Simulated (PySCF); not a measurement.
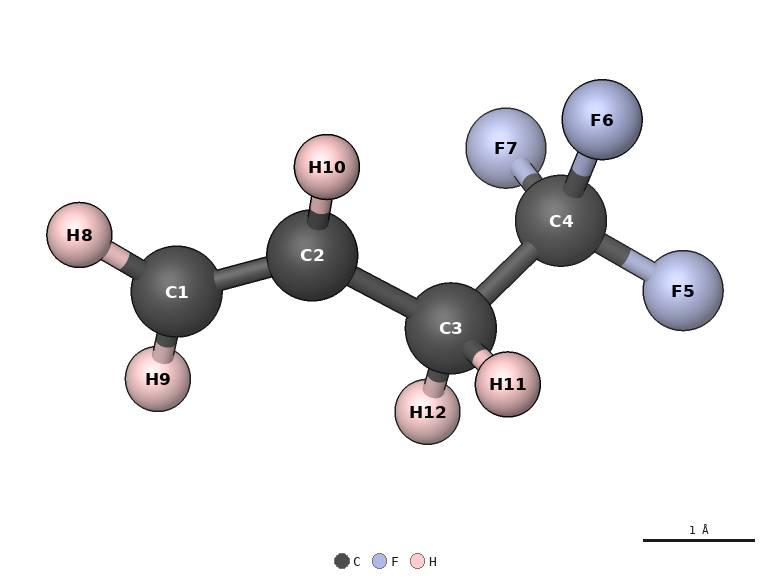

Orthographic view with a scale bar. The computed structure is the end point of a PBE0-D3(BJ)/def2-SVP optimisation. No frequency run is at hand to confirm it as a minimum.

Reconstruct the coordinates (Å) as seen: x to the right, y up, z towards the viewer, origin at the mean of the atomic positions.

```xyz
12
C4H5F3
C   -2.01  -0.20   0.18
C   -0.79   0.13   0.58
C    0.47  -0.53   0.10
C    1.46   0.44  -0.48
F    2.57  -0.19  -0.88
F    1.84   1.35   0.43
F    0.97   1.10  -1.53
H   -2.89   0.31   0.57
H   -2.18  -0.99  -0.56
H   -0.66   0.93   1.32
H    0.98  -1.04   0.94
H    0.26  -1.29  -0.67
```

Run time: the PBE0-D3(BJ)/def2-SVP geometry optimisation behind this (12 atoms in its input) took 51 s of wall time on one thread of Arm Neoverse V1, with a peak memory of 0.51 GiB. The host was shared, so the time is rough.
